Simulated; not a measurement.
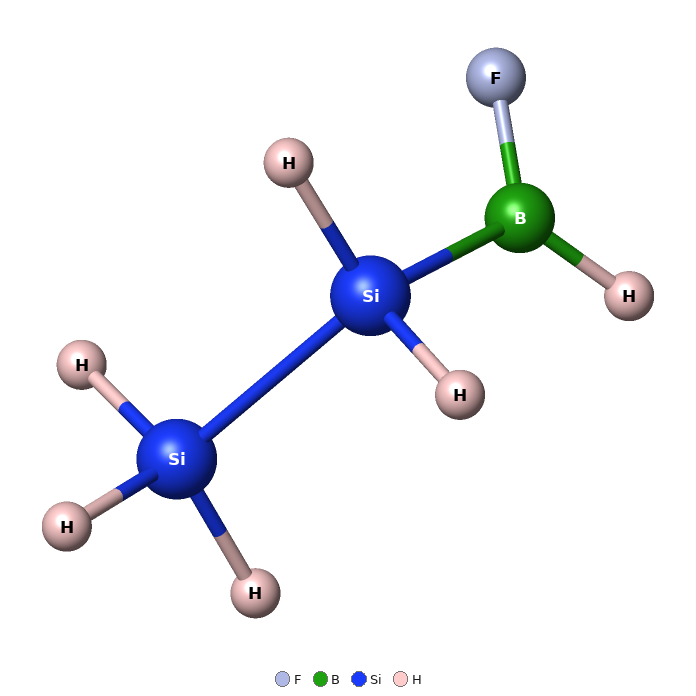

Harmonic vibrations computed with RKS PBE0-D4/def2-TZVP at a stationary point of the same level.

How many imaginary frequencies does it have?

A minimum: no imaginary frequency, and the lowest mode lies at 45 cm⁻¹.

How many vibrational modes are there, and where do they lie?

24 modes: 45, 89, 117, 245, 356, 418, 456, 518, 623, 680, 709, 802, 875, 920, 939, 942, 1105, 1313, 2203, 2213, 2215, 2227, 2228, 2573 cm⁻¹.

Timing: the PBE0-D4/def2-TZVP vibrational analysis behind this (10 atoms in its input) took 2.8 min of wall time on 2 threads of Arm Neoverse V1. The host was shared with other jobs. The program was a development build.
